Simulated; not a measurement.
# Density-of-states calculation, with input and output: NdPd$_{2}$ (part 1 of 2)

System: NdPd$_{2}$ (P1, 3 atoms in the cell).
Method: DFT with PBE, PAW plane waves, no spin polarisation.

The structure is a cell in which some sites were substituted by a generator. It belongs to a series of runs on one base structure; here: another self-consistent electronic state. Figures and captions count atoms from 1; the log counts them from 0 in places.

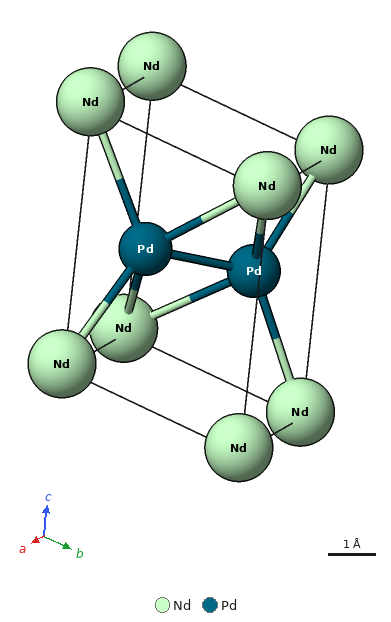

Figure 1. The structure as given in the input (ball-and-stick view of the cell of the calculation, set on other vectors, seen slightly off an axis).

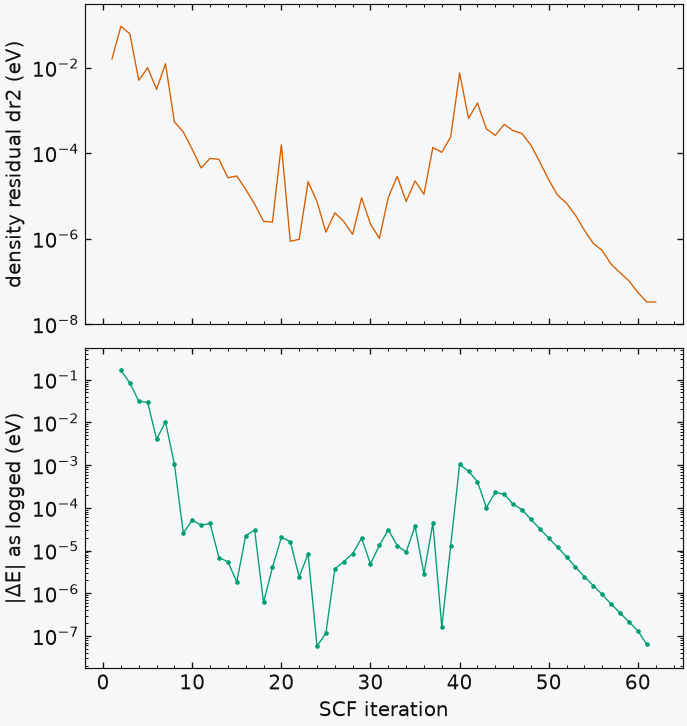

Figure 2. Convergence of the self-consistent field: density residual dr2 and size of the energy change against the SCF iteration. The residual falls unevenly and jumps up by a factor of two or more 13 times on the way down.

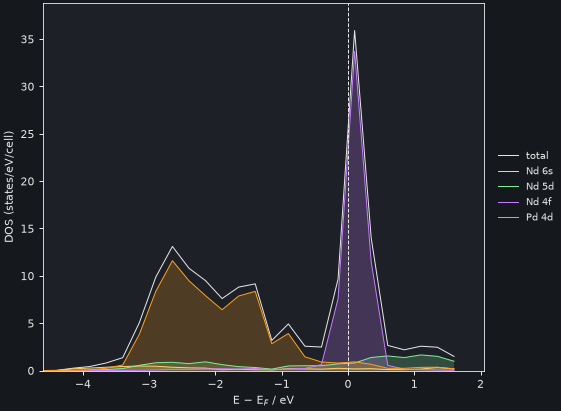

Figure 3. Density of states (projected on Löwdin-orthogonalised atomic shells), with energies from the Fermi level. There are states at the Fermi level: a metal at this level of theory. The curves stop near 1.6 eV above the Fermi level, where the computed bands end.

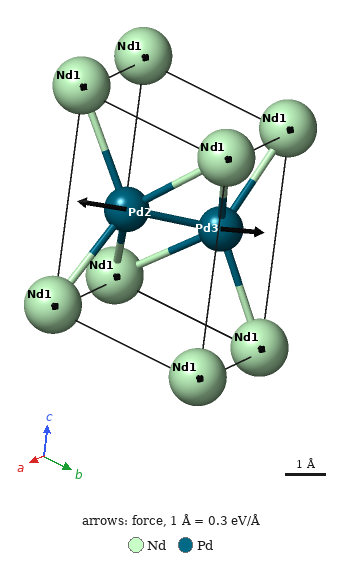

Figure 4. Forces on the atoms as black arrows (ball-and-stick view of the cell of the calculation, set on other vectors, seen slightly off an axis; atoms are numbered from 1 in the order of the input). The largest act on Pd2 (0.39 eV/Å); Pd3 (0.34 eV/Å). The geometry is not a stationary point of this energy.

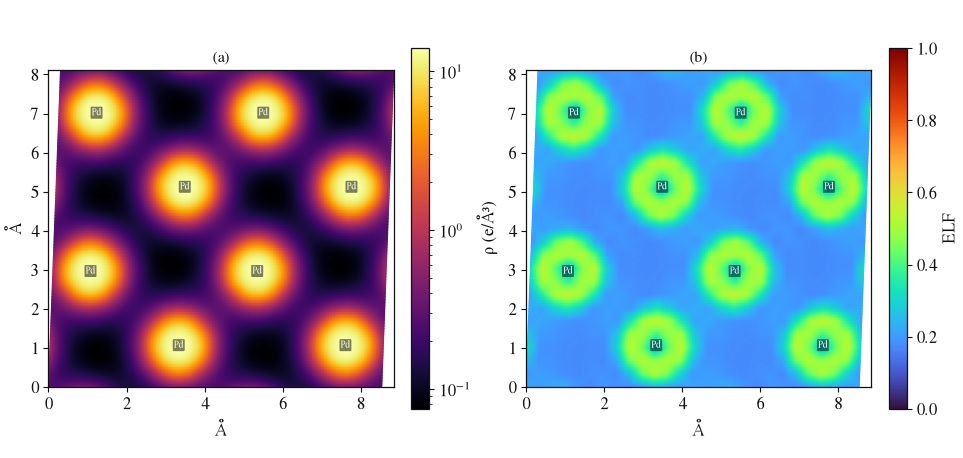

Figure 5. (a) valence pseudo-density; (b) electron localisation function on the plane of lattice vectors 1 and 2 of the input at fractional height 0.516 along vector 3, 2 × 2 cells, interpolated from points about 0.3 Å apart. The plane passes within 0.2 Å of Pd sites. The density in this plane falls to 0.077 e/Å³ at its lowest. The fields are smooth PAW fields, not the true ones close to the nuclei.

The input and output of the run follow.

**Input file**
```yaml
crystal:
  lattice:
    - [0.079546, 4.267358, -0.046382]
    - [4.056406, 0.079546, 0.029201]
    - [2.03228, 2.230149, -4.987327]
  atoms:
    - { symbol: Nd, position: [0.96984, 0.016383, 0.014122] }
    - { symbol: Pd, position: [0.77223, 0.263755, 0.516469] }
    - { symbol: Pd, position: [0.225983, 0.731706, 0.512959] }
kpoints:
  mp_grid: { grid: [5, 5, 4], shift: [0.5, 0.5, 0.5] }
magnetization:
  spin_polarized: false
scf:
  occupations: { method: fermi_dirac, width: 0.028 }
  lower_state_search: "off"
  max_iter: 200
hamiltonian:
  pseudopotentials: { kind: paw }
  xc: pbe
basis:
  ecutwfc: 420
  fft_grid_basis: typed
output:
  forces: true
  stress: true
  eigenvalues: true
  bader: true
  populations: true
  elf: true
  write_potential: true
  volumetric_format: npy
  dos:
    e_range: [-12, 8]
    de: 0.05
    projected: { site_lists: { Nd: [Nd], Pd: [Pd] } }
checkpoint:
  read: saved_state
```

**What the program printed**
```
Warning: checkpoint.read: basis.xc_grid differs: saved 1, current 2 (points along each axis for each point of the dense box; where the key is left out runs that use forces, runs that use the stress, dielectric runs by a finite field, finite-displacement phonons, runs of phonons.displacement_patterns under a GGA or a meta-GGA, phonons by method: dfpt, dielectric runs by the response, runs on support functions, runs on PAW files under a meta-GGA or a hybrid on one, runs at kind: all_electron or under a hybrid on a GGA, runs under a text's formulas of a gradient, and runs on PAW files that evaluate rPW86 or Becke's exchange or LYP's correlation can take a finer level, which can go by the root key accuracy; a number is taken as typed: the saved number, typed, holds this deck to the state's level, where the deck is accepted there); the SCF iterates at this deck's level from the saved density; a trajectory continued from that state goes on on another energy surface; basis.xc_grid: 1, typed and accepted, keeps it on the saved one
Nd: projections on atomic orbitals take those of the free atom [Kr 4d10] 4f4 5s2 5p6 5d0 6s2, of charge +0.00 (hamiltonian.pseudopotentials.projection_atoms); the dataset's partial waves leave at most 1.1e-3 of an orbital's norm unspanned inside its sphere
band count auto-derived: 34 (N_el = 50.0; filled up to band 25; 30 by the electrons, moments and atoms)
Engine: dft, x86_64-unknown-linux-gnu
Pseudopotentials: kind: paw
Pseudopotential: Nd, paw, valence charge 14, recommended cutoff 420 eV (normal), Nd.paw
Pseudopotential: Pd, paw, valence charge 18, recommended cutoff 420 eV (normal), Pd.paw
Functional definition: PBE
  parameter kappa = 0.804
  parameter beta = 0.06672455060314922
  exchange = pbe_x(kappa = kappa, mu = beta*pi^2/3)
  correlation = pbe_c(beta = beta)
Crystal: 3 atoms, lattice volume = 86.136 Å³
Basis set: ecut = 420 eV, 1683 PW (Γ), exchange–correlation on 60×60×80 points (8 copies of the dense FFT grid, shifted against one another)
Bands: 34, of which v1, the nominal top of the filled ones, is band 25 counted from 1 (24 counted from 0)
Symmetry: 1 space group operations
Space group: P1 (ITA 1), of the structure as read, at distance tolerance 4.4e-5 Å
k-points: 50 of 100 (time reversal used)
Non-local potential: Nd, projectors of the file, l = 0: 3, l = 1: 2, l = 2: 2, l = 3: 3
Non-local potential: Pd, projectors of the file, l = 0: 2, l = 1: 2, l = 2: 2, l = 3: 1
PAW form: soft (Blöchl's): semilocal exchange-correlation on the pseudo side does not see the compensation charge
PAW one-centre angular grid: Nd, 590 points (default); XC on 64 Gauss nodes
PAW one-centre angular grid: Pd, 590 points (default); XC on 64 Gauss nodes
Initial density: read from a saved state, or passed on in memory by an earlier SCF of this step, an earlier step, the calling program or the single point that the run made first
Initial wavefunctions: pseudopotential atomic-orbital guess
Functional: x = pbe(κ = 0.804, μ = 0.2195149727645171), c = pbe(β = 0.06672455060314922)
iter 1 solved again at ethr=3.19e-5 eV; its pass at ethr=3.10e-3 eV (dr2=1.60e-2 eV) is discarded
```

Time and hardware: the run behind this (3 atoms in its input) took 9.4 min of wall time on one thread (processor not recorded). The program was a development build.
